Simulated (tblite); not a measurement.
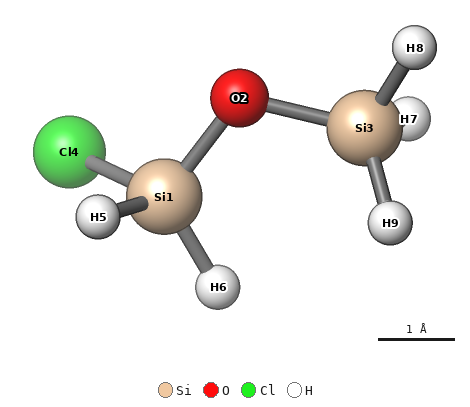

**Figure 1.** The input geometry (ball-and-stick view, seen at a tilt; atoms are numbered from 1 in the order of the input). Bond lengths as drawn: Cl–Si 2.09 Å, H–Si 1.44 to 1.51 Å and O–Si 1.71 Å.

Geometry relaxation, with input and output: Si₂H₅ClO

The run: geometry relaxation of Si₂H₅ClO, SMILES [SiH3]O[SiH2]Cl. Method and program: GFN2-xTB geometry optimisation, gas phase (tblite 0.8.0).

The input
```
{"job": {"kind": "relax", "xc": "GFN2-xTB", "basis": "xTB"}, "charge": 0, "multiplicity": 1}
Si    -1.367347    -0.193326    -0.180077
O     -0.111718    -0.150417     0.977516
Si     1.422649     0.121748     0.281096
Cl    -2.858069     1.172359     0.353291
H     -1.971895    -1.569302    -0.068932
H     -0.938515     0.034530    -1.537493
H      1.682857     1.552922     0.056141
H      2.389956    -0.254346     1.325628
H      1.721817    -0.701037    -0.885903
```

The first line tells a small driver script what to run in tblite; the rest is the geometry in Å.

Run on 1 CPU thread, shared host.

Command:
```bash
OMP_NUM_THREADS=1 python <driver script> task.json out
```

What the program printed
```
step      E/eV     max force
  0    -401.69252    2.848
  1    -401.89355    1.975
  2    -402.06058    0.935
  3    -402.10166    0.844
  4    -402.15686    0.480
  5    -402.17202    0.537
  6    -402.20263    0.590
  7    -402.21568    0.387
  8    -402.22473    0.279
  9    -402.23530    0.325
 10    -402.25074    0.502
 11    -402.26933    0.603
 12    -402.28961    0.535
 13    -402.30514    0.321
 14    -402.31117    0.235
 15    -402.31679    0.401
 16    -402.33048    0.586
 17    -402.34805    0.556
 18    -402.36114    0.362
 19    -402.36651    0.218
 20    -402.37047    0.237
 21    -402.37398    0.338
 22    -402.38079    0.376
 23    -402.38746    0.229
 24    -402.39150    0.157
 25    -402.39336    0.101
 26    -402.39464    0.105
 27    -402.39588    0.097
 28    -402.39712    0.096
 29    -402.39835    0.088
 30    -402.39934    0.079
 31    -402.39995    0.063
 32    -402.40026    0.061
 33    -402.40063    0.059
 34    -402.40130    0.080
 35    -402.40187    0.074
 36    -402.40238    0.055
 37    -402.40268    0.046
 38    -402.40289    0.057
 39    -402.40314    0.066
 40    -402.40347    0.077
 41    -402.40394    0.075
 42    -402.40439    0.093
 43    -402.40462    0.059
 44    -402.40495    0.037
 45    -402.40510    0.029
 46    -402.40523    0.025
 47    -402.40544    0.046
 48    -402.40569    0.052
 49    -402.40588    0.032
 50    -402.40595    0.016
 51    -402.40598    0.019
 52    -402.40601    0.017
 53    -402.40605    0.017
 54    -402.40608    0.023
 55    -402.40612    0.020
 56    -402.40618    0.019
 57    -402.40622    0.015
 58    -402.40625    0.010
 59    -402.40626    0.010
 60    -402.40626    0.010
 61    -402.40628    0.011
 62    -402.40630    0.016
 63    -402.40635    0.019
 64    -402.40641    0.019
 65    -402.40646    0.019
 66    -402.40651    0.024
 67    -402.40657    0.029
 68    -402.40669    0.032
 69    -402.40687    0.030
 70    -402.40705    0.027
 71    -402.40715    0.017
 72    -402.40719    0.007
```

Trajectory as extended XYZ (Å, eV, eV/Å), 23 of the 25 frames kept, from step=0 to step=72
```
9
Properties=species:S:1:pos:R:3:forces:R:3 step=0 energy=-401.69252
Si   -1.3673   -0.1933   -0.1801   -0.6690  -0.3720   1.9540
O    -0.1117   -0.1504    0.9775    0.0950   0.3710  -2.8220
Si    1.4226    0.1217    0.2811    0.1040   0.0260   1.4700
Cl   -2.8581    1.1724    0.3533    1.0530  -0.7540  -0.2920
H    -1.9719   -1.5693   -0.0689    0.3910   0.7520   0.0560
H    -0.9385    0.0345   -1.5375    0.0790   0.2320  -0.1370
H     1.6829    1.5529    0.0561   -0.3810  -0.1930  -0.1590
H     2.3900   -0.2543    1.3256   -0.3810  -0.0970  -0.0050
H     1.7218   -0.7010   -0.8859   -0.2910   0.0350  -0.0650
9
Properties=species:S:1:pos:R:3:forces:R:3 step=3 energy=-402.10166
Si   -1.4061   -0.2056   -0.1237    0.0060   0.0310  -0.8440
O    -0.0984   -0.1284    0.8312    0.1720   0.1070  -0.2310
Si    1.4395    0.1245    0.3301    0.4350   0.0530  -0.4200
Cl   -2.7966    1.1313    0.3418    0.0700   0.1130   0.1720
H    -1.9527   -1.5365   -0.0587   -0.0570  -0.2840   0.2360
H    -0.9459    0.0447   -1.5164   -0.2640   0.0280   0.4000
H     1.6562    1.5408    0.0473   -0.2020   0.0360  -0.0550
H     2.3738   -0.2682    1.3456   -0.0110  -0.2510   0.5430
H     1.6998   -0.6895   -0.8759   -0.1500   0.1670   0.1990
9
Properties=species:S:1:pos:R:3:forces:R:3 step=6 energy=-402.20263
Si   -1.4143   -0.2231   -0.1705   -0.1340  -0.0450   0.3060
O    -0.0734   -0.1056    0.7369    0.0970  -0.0080  -0.0140
Si    1.4988    0.1321    0.3248   -0.0790   0.0590   0.1600
Cl   -2.7704    1.1405    0.3673    0.1270  -0.0400   0.0960
H    -1.9525   -1.5636   -0.0195    0.0300  -0.0260   0.1300
H    -0.9766    0.0609   -1.5055   -0.0690   0.0920  -0.5780
H     1.6232    1.5535    0.0341    0.0660   0.0870  -0.0040
H     2.3533   -0.3051    1.4209   -0.2260  -0.0270   0.0770
H     1.6815   -0.6763   -0.8673    0.1860  -0.0910  -0.1710
9
Properties=species:S:1:pos:R:3:forces:R:3 step=9 energy=-402.23530
Si   -1.4177   -0.2354   -0.1788    0.0550   0.0930  -0.2170
O    -0.0581   -0.0981    0.6980   -0.1030  -0.0640   0.0120
Si    1.5208    0.1402    0.3303   -0.0970  -0.0210  -0.1540
Cl   -2.7490    1.1466    0.3957    0.1590  -0.1190   0.0510
H    -1.9493   -1.5825    0.0167    0.1040   0.1630   0.0500
H    -1.0083    0.0751   -1.5567   -0.2740  -0.1160   0.1310
H     1.6185    1.5705    0.0285    0.1410  -0.0880   0.0640
H     2.3137   -0.3255    1.4667   -0.2090   0.0530  -0.0560
H     1.6992   -0.6775   -0.8791    0.2240   0.1000   0.1180
9
Properties=species:S:1:pos:R:3:forces:R:3 step=12 energy=-402.28961
Si   -1.4185   -0.2385   -0.2177    0.1640  -0.0980  -0.3860
O    -0.0526   -0.1031    0.6403   -0.0990  -0.0270  -0.1500
Si    1.5240    0.1498    0.3183    0.0970  -0.1070  -0.0660
Cl   -2.6765    1.1293    0.4571   -0.2130   0.2440   0.1320
H    -1.9179   -1.5728    0.0875    0.0370   0.0510  -0.1000
H    -1.1229    0.0730   -1.6403   -0.1800  -0.2120   0.4570
H     1.6513    1.5800    0.0355    0.1100  -0.0720   0.0510
H     2.1905   -0.3424    1.5216   -0.0510   0.0870  -0.0960
H     1.7924   -0.6622   -0.8811    0.1350   0.1340   0.1590
9
Properties=species:S:1:pos:R:3:forces:R:3 step=15 energy=-402.31679
Si   -1.4216   -0.2442   -0.2525   -0.2460   0.0670   0.3090
O    -0.0515   -0.1069    0.5836    0.0870  -0.0010  -0.1230
Si    1.5315    0.1488    0.3120    0.0240   0.0350   0.0540
Cl   -2.6501    1.1355    0.4978   -0.0950   0.0860   0.0040
H    -1.8978   -1.5624    0.1129   -0.0740  -0.1290  -0.1170
H    -1.1992    0.0528   -1.6515   -0.0220  -0.0680  -0.1550
H     1.6794    1.5759    0.0446    0.0940   0.0100   0.0350
H     2.1224   -0.3435    1.5436    0.0830   0.0250   0.0370
H     1.8566   -0.6427   -0.8692    0.1490  -0.0250  -0.0440
9
Properties=species:S:1:pos:R:3:forces:R:3 step=21 energy=-402.37398
Si   -1.5131   -0.2342   -0.2482    0.1400  -0.2280  -0.2070
O    -0.0220   -0.1064    0.3419    0.0020   0.0530   0.0120
Si    1.5774    0.1502    0.3079    0.1040   0.0520   0.0250
Cl   -2.6188    1.1810    0.6030   -0.0950   0.0530   0.0450
H    -1.8956   -1.5861    0.1311   -0.1530   0.0510   0.0330
H    -1.4400   -0.0374   -1.6931   -0.0970   0.0440   0.0580
H     1.7960    1.5795    0.0909   -0.0020   0.0040   0.0670
H     1.9872   -0.3362    1.6232    0.0630   0.0300  -0.0930
H     2.0987   -0.5973   -0.8354    0.0380  -0.0580   0.0600
9
Properties=species:S:1:pos:R:3:forces:R:3 step=24 energy=-402.39150
Si   -1.5197   -0.2576   -0.2620    0.0860   0.0060  -0.0050
O    -0.0085   -0.0858    0.2712    0.0650  -0.0370  -0.0720
Si    1.6008    0.1596    0.3032    0.0220   0.0160   0.0420
Cl   -2.6088    1.1654    0.6155   -0.0590   0.0270   0.0480
H    -1.9553   -1.5842    0.1436    0.0000   0.0080   0.0490
H    -1.5361   -0.0444   -1.6992   -0.0030   0.0090  -0.0730
H     1.8308    1.5983    0.1259   -0.0380  -0.1240   0.0240
H     1.9861   -0.3298    1.6304   -0.0060   0.0400  -0.1430
H     2.1805   -0.6083   -0.8074   -0.0670   0.0540   0.1310
9
Properties=species:S:1:pos:R:3:forces:R:3 step=27 energy=-402.39588
Si   -1.5200   -0.2601   -0.2695   -0.0040   0.0650  -0.0040
O     0.0025   -0.0864    0.2286   -0.0070  -0.0390  -0.0710
Si    1.6093    0.1627    0.3053   -0.0880  -0.0410   0.0070
Cl   -2.6031    1.1649    0.6323    0.0250  -0.0530  -0.0140
H    -1.9599   -1.5813    0.1576    0.0360   0.0430   0.0260
H    -1.5738   -0.0500   -1.7110    0.0150  -0.0020   0.0270
H     1.8399    1.5913    0.1363   -0.0120   0.0730   0.0040
H     1.9689   -0.3274    1.6296    0.0320  -0.0150   0.0170
H     2.2060   -0.6006   -0.7878    0.0030  -0.0310   0.0070
9
Properties=species:S:1:pos:R:3:forces:R:3 step=30 energy=-402.39934
Si   -1.5298   -0.2562   -0.2845    0.0380  -0.0610  -0.0320
O     0.0172   -0.0916    0.1314   -0.0190  -0.0110  -0.0330
Si    1.6132    0.1627    0.3091   -0.0320   0.0080   0.0000
Cl   -2.5764    1.1561    0.6646   -0.0230   0.0560   0.0230
H    -1.9515   -1.5681    0.1885    0.0330   0.0250  -0.0080
H    -1.6450   -0.0624   -1.7255    0.0210   0.0060   0.0550
H     1.8554    1.5929    0.1516   -0.0370   0.0430   0.0290
H     1.9275   -0.3307    1.6464   -0.0060   0.0010  -0.0170
H     2.2592   -0.5896   -0.7604    0.0250  -0.0670  -0.0170
9
Properties=species:S:1:pos:R:3:forces:R:3 step=33 energy=-402.40063
Si   -1.5317   -0.2579   -0.2905   -0.0130   0.0330   0.0470
O     0.0234   -0.0949    0.0883    0.0180   0.0040   0.0080
Si    1.6128    0.1637    0.3102    0.0230   0.0070  -0.0470
Cl   -2.5686    1.1571    0.6773    0.0250   0.0050  -0.0170
H    -1.9451   -1.5621    0.2001    0.0100  -0.0400   0.0040
H    -1.6662   -0.0650   -1.7257    0.0040   0.0130  -0.0160
H     1.8536    1.5974    0.1602   -0.0440  -0.0070   0.0330
H     1.9147   -0.3327    1.6510   -0.0310   0.0130  -0.0360
H     2.2767   -0.5924   -0.7497    0.0080  -0.0270   0.0230
9
Properties=species:S:1:pos:R:3:forces:R:3 step=36 energy=-402.40238
Si   -1.5337   -0.2564   -0.2894   -0.0040   0.0140  -0.0120
O     0.0318   -0.0992    0.0459   -0.0070   0.0160   0.0170
Si    1.6145    0.1660    0.3017    0.0060  -0.0380  -0.0060
Cl   -2.5573    1.1633    0.6882    0.0460  -0.0180  -0.0230
H    -1.9325   -1.5625    0.2125    0.0010  -0.0040  -0.0060
H    -1.6833   -0.0641   -1.7260   -0.0130   0.0010   0.0370
H     1.8387    1.6035    0.1773   -0.0150  -0.0030  -0.0060
H     1.8948   -0.3319    1.6464   -0.0220   0.0090  -0.0130
H     2.2967   -0.6057   -0.7356    0.0080   0.0230   0.0130
9
Properties=species:S:1:pos:R:3:forces:R:3 step=39 energy=-402.40314
Si   -1.5357   -0.2553   -0.2956    0.0520  -0.0380   0.0130
O     0.0368   -0.1007    0.0101    0.0060   0.0170  -0.0130
Si    1.6148    0.1638    0.2974   -0.0300   0.0020   0.0210
Cl   -2.5364    1.1620    0.7007    0.0080   0.0360   0.0030
H    -1.9213   -1.5578    0.2259   -0.0100  -0.0120  -0.0240
H    -1.7132   -0.0671   -1.7285   -0.0070   0.0010   0.0220
H     1.8366    1.6035    0.1867   -0.0120  -0.0140  -0.0190
H     1.8653   -0.3313    1.6481   -0.0090  -0.0050   0.0030
H     2.3227   -0.6041   -0.7234    0.0020   0.0130  -0.0060
9
Properties=species:S:1:pos:R:3:forces:R:3 step=42 energy=-402.40439
Si   -1.5351   -0.2598   -0.3019    0.0630   0.0360   0.0580
O     0.0508   -0.0978   -0.0758    0.0180  -0.0150  -0.0180
Si    1.6141    0.1589    0.2950   -0.0640   0.0270   0.0040
Cl   -2.4909    1.1704    0.7260    0.0210   0.0000  -0.0100
H    -1.9004   -1.5561    0.2449   -0.0180  -0.0370  -0.0110
H    -1.7754   -0.0750   -1.7238    0.0010  -0.0040  -0.0160
H     1.8279    1.6000    0.1993    0.0070   0.0090  -0.0130
H     1.8042   -0.3331    1.6572   -0.0010  -0.0180  -0.0120
H     2.3746   -0.5944   -0.6995   -0.0270   0.0020   0.0170
9
Properties=species:S:1:pos:R:3:forces:R:3 step=45 energy=-402.40510
Si   -1.5318   -0.2594   -0.2998    0.0040  -0.0020   0.0010
O     0.0574   -0.0989   -0.1078    0.0030  -0.0200   0.0050
Si    1.6107    0.1593    0.2957   -0.0090   0.0170  -0.0080
Cl   -2.4756    1.1746    0.7324    0.0220   0.0010   0.0040
H    -1.8927   -1.5577    0.2501   -0.0080  -0.0010  -0.0130
H    -1.7891   -0.0759   -1.7202    0.0000  -0.0110   0.0060
H     1.8195    1.6005    0.2020    0.0160   0.0210  -0.0030
H     1.7879   -0.3360    1.6586   -0.0090  -0.0110  -0.0110
H     2.3834   -0.5932   -0.6900   -0.0200   0.0050   0.0200
9
Properties=species:S:1:pos:R:3:forces:R:3 step=48 energy=-402.40569
Si   -1.5285   -0.2596   -0.3012   -0.0100  -0.0350  -0.0370
O     0.0660   -0.1060   -0.1527   -0.0130  -0.0020   0.0100
Si    1.6047    0.1634    0.2947    0.0240  -0.0020   0.0100
Cl   -2.4455    1.1785    0.7462    0.0120   0.0190   0.0180
H    -1.8814   -1.5565    0.2581   -0.0080   0.0070  -0.0110
H    -1.8161   -0.0813   -1.7172    0.0070  -0.0090   0.0210
H     1.8158    1.6049    0.2068    0.0030   0.0100   0.0060
H     1.7555   -0.3413    1.6582   -0.0130   0.0110  -0.0140
H     2.3994   -0.5889   -0.6716   -0.0030  -0.0010  -0.0030
9
Properties=species:S:1:pos:R:3:forces:R:3 step=51 energy=-402.40598
Si   -1.5271   -0.2627   -0.3030   -0.0160   0.0030   0.0100
O     0.0679   -0.1082   -0.1638    0.0060  -0.0020  -0.0080
Si    1.6035    0.1655    0.2932    0.0040   0.0050   0.0070
Cl   -2.4276    1.1824    0.7520    0.0110  -0.0010   0.0070
H    -1.8788   -1.5583    0.2579   -0.0110  -0.0060   0.0000
H    -1.8279   -0.0848   -1.7142    0.0070  -0.0030  -0.0170
H     1.8155    1.6077    0.2084   -0.0030  -0.0030   0.0050
H     1.7372   -0.3423    1.6561    0.0040   0.0100   0.0090
H     2.4070   -0.5862   -0.6653    0.0000  -0.0030  -0.0130
9
Properties=species:S:1:pos:R:3:forces:R:3 step=57 energy=-402.40622
Si   -1.5275   -0.2646   -0.3034    0.0020  -0.0020  -0.0150
O     0.0684   -0.1119   -0.1685   -0.0030  -0.0080   0.0020
Si    1.6017    0.1669    0.2938    0.0070  -0.0070  -0.0030
Cl   -2.4145    1.1830    0.7582   -0.0040   0.0040   0.0050
H    -1.8860   -1.5598    0.2557   -0.0020   0.0050  -0.0020
H    -1.8241   -0.0879   -1.7169   -0.0010   0.0010   0.0100
H     1.8138    1.6093    0.2111   -0.0070  -0.0020   0.0010
H     1.7352   -0.3369    1.6585    0.0020   0.0060   0.0010
H     2.4027   -0.5850   -0.6673    0.0050   0.0040   0.0020
9
Properties=species:S:1:pos:R:3:forces:R:3 step=60 energy=-402.40626
Si   -1.5272   -0.2645   -0.3046   -0.0010   0.0020   0.0050
O     0.0694   -0.1133   -0.1749    0.0040  -0.0090   0.0020
Si    1.6012    0.1658    0.2928    0.0020   0.0030   0.0020
Cl   -2.4107    1.1833    0.7608    0.0010   0.0000  -0.0020
H    -1.8850   -1.5585    0.2572   -0.0030   0.0010  -0.0020
H    -1.8276   -0.0883   -1.7166   -0.0030   0.0030  -0.0020
H     1.8114    1.6085    0.2132   -0.0050   0.0020  -0.0050
H     1.7316   -0.3351    1.6587    0.0010  -0.0020   0.0030
H     2.4067   -0.5846   -0.6654    0.0040   0.0010  -0.0010
9
Properties=species:S:1:pos:R:3:forces:R:3 step=63 energy=-402.40635
Si   -1.5266   -0.2638   -0.3046   -0.0060   0.0000   0.0180
O     0.0704   -0.1213   -0.1693    0.0030  -0.0040   0.0010
Si    1.6031    0.1648    0.2927   -0.0150   0.0050   0.0070
Cl   -2.4116    1.1840    0.7608    0.0120  -0.0060  -0.0080
H    -1.8913   -1.5573    0.2534   -0.0010  -0.0030   0.0020
H    -1.8259   -0.0865   -1.7163    0.0020   0.0100  -0.0110
H     1.8066    1.6085    0.2119   -0.0010   0.0010  -0.0080
H     1.7367   -0.3315    1.6601    0.0040  -0.0050  -0.0020
H     2.4082   -0.5837   -0.6673    0.0030   0.0020   0.0020
9
Properties=species:S:1:pos:R:3:forces:R:3 step=66 energy=-402.40651
Si   -1.5243   -0.2646   -0.3040   -0.0180  -0.0130  -0.0090
O     0.0735   -0.1402   -0.1650   -0.0140   0.0000   0.0000
Si    1.6029    0.1656    0.2941   -0.0070  -0.0020   0.0000
Cl   -2.3983    1.1866    0.7637    0.0060   0.0070   0.0010
H    -1.9032   -1.5570    0.2463    0.0030  -0.0090   0.0100
H    -1.8222   -0.0824   -1.7160    0.0080   0.0140  -0.0020
H     1.7936    1.6110    0.2076    0.0010  -0.0050  -0.0050
H     1.7396   -0.3260    1.6631    0.0100  -0.0010  -0.0060
H     2.4081   -0.5799   -0.6685    0.0110   0.0070   0.0120
9
Properties=species:S:1:pos:R:3:forces:R:3 step=69 energy=-402.40687
Si   -1.5230   -0.2695   -0.3053    0.0000  -0.0060  -0.0280
O     0.0769   -0.1797   -0.1603   -0.0230  -0.0010  -0.0010
Si    1.5986    0.1653    0.2960    0.0040  -0.0030  -0.0260
Cl   -2.3667    1.1930    0.7692   -0.0130   0.0220   0.0160
H    -1.9227   -1.5577    0.2387   -0.0040  -0.0140   0.0040
H    -1.8147   -0.0659   -1.7165    0.0070   0.0000   0.0110
H     1.7611    1.6136    0.1974    0.0030  -0.0080   0.0020
H     1.7455   -0.3154    1.6670    0.0110   0.0000   0.0060
H     2.4148   -0.5705   -0.6650    0.0150   0.0110   0.0160
9
Properties=species:S:1:pos:R:3:forces:R:3 step=72 energy=-402.40719
Si   -1.5257   -0.2719   -0.3047    0.0040   0.0030   0.0050
O     0.0730   -0.2079   -0.1315    0.0000   0.0020   0.0000
Si    1.5978    0.1626    0.2956   -0.0040   0.0020  -0.0030
Cl   -2.3661    1.1981    0.7654   -0.0020   0.0010   0.0050
H    -1.9455   -1.5596    0.2263   -0.0040   0.0000  -0.0030
H    -1.7967   -0.0515   -1.7169    0.0030  -0.0050  -0.0040
H     1.7426    1.6118    0.1871   -0.0010   0.0030  -0.0040
H     1.7726   -0.3044    1.6683    0.0000  -0.0050   0.0010
H     2.4178   -0.5641   -0.6683    0.0030  -0.0010   0.0020
```

Results in brief

- outcome: converged
- total energy: −402.4072 eV
- wall time: 1.2 s
- peak memory: 0.18 GiB

Hardware: one thread of Arm Neoverse V2. The machine was shared with other jobs.
